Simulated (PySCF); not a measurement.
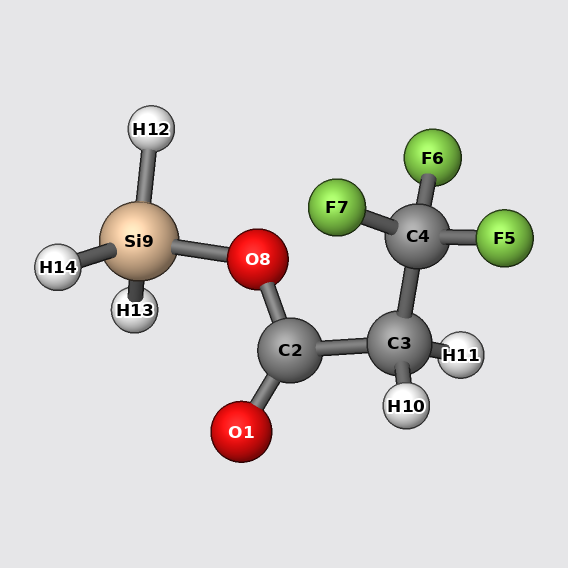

Geometry: an end point of a reaction path computed with GFN2-xTB. Level of theory: GIAO PBE0/pcSseg-1 NMR shielding, non-relativistic, gas phase (PySCF 2.14.0). Principal shieldings σ11 ≤ σ22 ≤ σ33, span Ω = σ33 − σ11, skew κ = 3(σiso − σ22)/Ω.

Give the shielding tensors of the Si atoms.

```csv
atom,σ11,σ22,σ33,σiso,Ω,κ
Si9,357.6,360.8,438.4,385.6,80.8,0.92
```

Shieldings and span in ppm.

Cost: the PBE0/pcSseg-1 NMR shielding run behind this (14 atoms in its input) took 23 s on one thread of Arm Neoverse V1, with a peak memory of 0.9 GiB. The host was shared, so the time is rough.
